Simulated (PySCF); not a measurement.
# C$_{4}$H$_{7}$ClOSi: what the fields show

The calculation's input:

```
{"job": {"kind": "uv", "xc": "PBE0", "basis": "def2-SVPD", "nstates": 6, "ntriplets": 2}, "charge": 0, "multiplicity": 1}
C     -1.022218    -1.681782     0.151101
C      0.311786    -1.045734     0.052586
C      0.545165     0.269360    -0.032163
Si    -0.793332     1.624344    -0.081594
C      1.884497     0.790927    -0.192197
O      2.199255     1.834407    -0.671223
Cl     3.185556    -0.260296     0.451227
H     -1.820603    -0.948566     0.211153
H     -1.187243    -2.319869    -0.717356
H     -1.053371    -2.325093     1.030541
H      1.146341    -1.738635     0.023176
H     -0.175168     2.940287    -0.048580
H     -1.639867     1.434199     1.101928
H     -1.581475     1.425978    -1.300766
```

Launched as:

```sh
OMP_NUM_THREADS=1 python probes_run.py task.json out
```

Geometry: GFN2-xTB.

Theory: PySCF, PBE0/def2-SVPD, SCF density, gas phase.

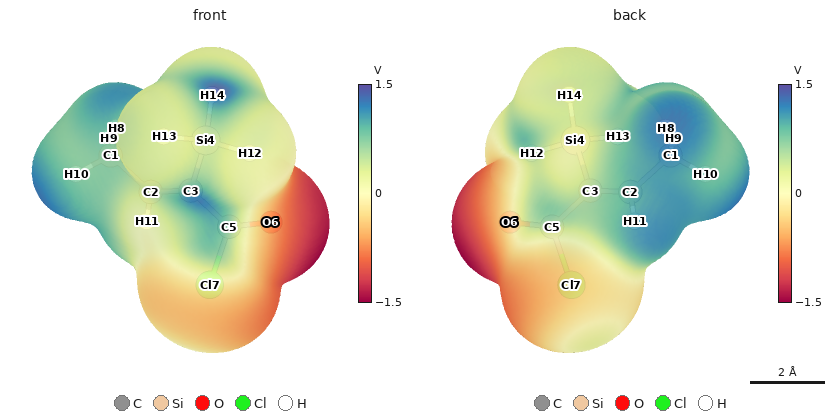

Figure 1. The electrostatic potential painted on the density surface at 0.002 e/bohr³, seen from the front and from behind; red is negative and blue positive.

Q: Which sites attract a positive test charge, and which a negative one?

A: A positive charge is drawn to the negative regions and a negative charge to the positive ones. The most negative region (about −1.5 V, or −35 kcal/mol for a unit charge) lies over O6, the most positive (about +1.3 V, or +30 kcal/mol for a unit charge) over Si4, H9 and H10. Cl7 shows a σ-hole: about +0.2 V at the tip opposite its bond, against about −0.4 V, or −9 kcal/mol for a unit charge on its flanks. O6 is a likely acceptor of a hydrogen bond.

Q: What dipole moment does the calculation give?

A: Its dipole moment is 4.15 D.

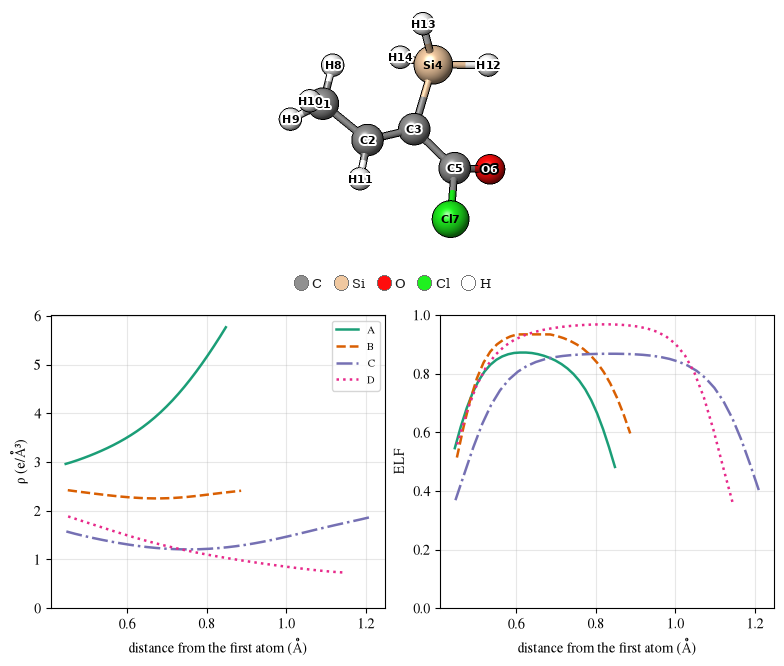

Figure 2. Total electron density and electron localisation function along straight lines between neighbouring atoms. The curves leave out the atomic cores. The structure is drawn too.

Q: Which curve belongs to which contact (C–C, C–Cl, C–O and C–Si)? The first atom named is at distance zero.

A: Curve A: C–O (1.19 Å): ρ at the midpoint is about 3.5 e/Å³; the ELF peaks at about 0.85 between the atoms (a short, multiple covalent bond). Curve B: C–C (1.34 Å): the density is about 2.3 e/Å³ at the midpoint; the ELF peaks at about 0.95 between the atoms; a multiple bond. Curve C: C–Cl (1.79 Å): the density is about 1.3 e/Å³ at the midpoint; the ELF peaks at about 0.85 between the atoms; localised, covalent bonding. Curve D: C–Si (1.91 Å): ρ at the midpoint is about 0.9 e/Å³; the ELF peaks at about 0.95 between the atoms; a shared electron pair.

Timing: the TDDFT PBE0/def2-SVPD run behind this (14 atoms in its input) needed 24 s on one thread of AMD EPYC 9R45, with a peak memory of 0.87 GiB. The host was shared, so the time is rough.
